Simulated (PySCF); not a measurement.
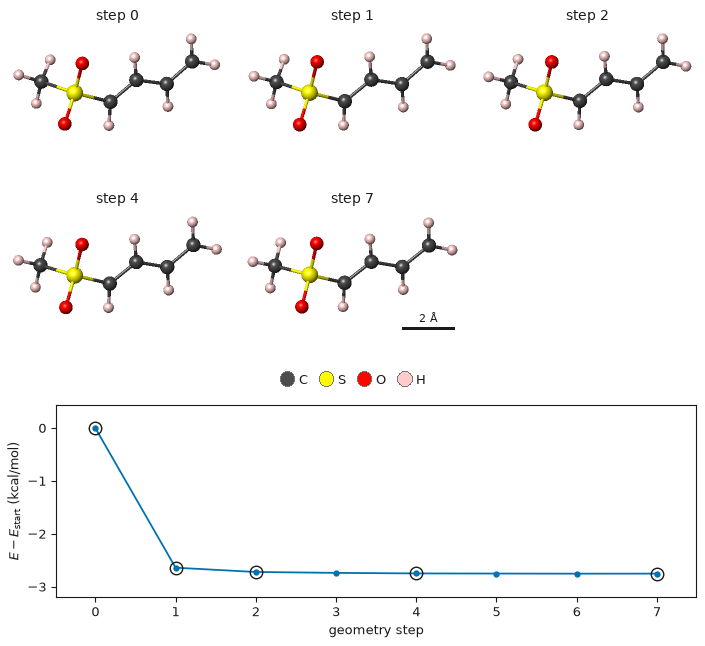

Frames of a relaxation of C5H8O2S, marked on the history of the run. Style: ball-and-stick. Shown at a tilt.

The start comes from GFN2-xTB.

These are results of PBE0-D3(BJ)/def2-SVP geometry optimisation, gas phase (PySCF), not measurements. 

Describe the path.

Over 7 geometry steps the energy falls by 2.75 kcal/mol. An H atom moves most after the best rigid fit: 0.20 Å. By element the largest moves are H 0.20 Å, O 0.16 Å, C 0.11 Å, S 0.06 Å. Near-neighbour distances that change, for instance: C–S 1.818 → 1.784 Å, O–S 1.438 → 1.460 Å, C–S 1.785 → 1.768 Å, C–H 1.078 → 1.094 Å. Bond angles that change, for instance: O–S–O 118.3° → 121.1°, S–C–H 107.7° → 104.9°. Cost: 92 s on 1 thread of AMD EPYC 7R43 64-Core Processor, on a shared host. From step 0 to 1: an H atom moves most (0.08 Å), energy −2.64 kcal/mol. From step 1 to 2: an H atom moves most (0.05 Å), energy −0.08 kcal/mol. From step 2 to 4: H atoms move most (0.03 Å), energy −0.03 kcal/mol. From step 4 to 7: an H atom moves most (0.07 Å), energy 0.00 kcal/mol.
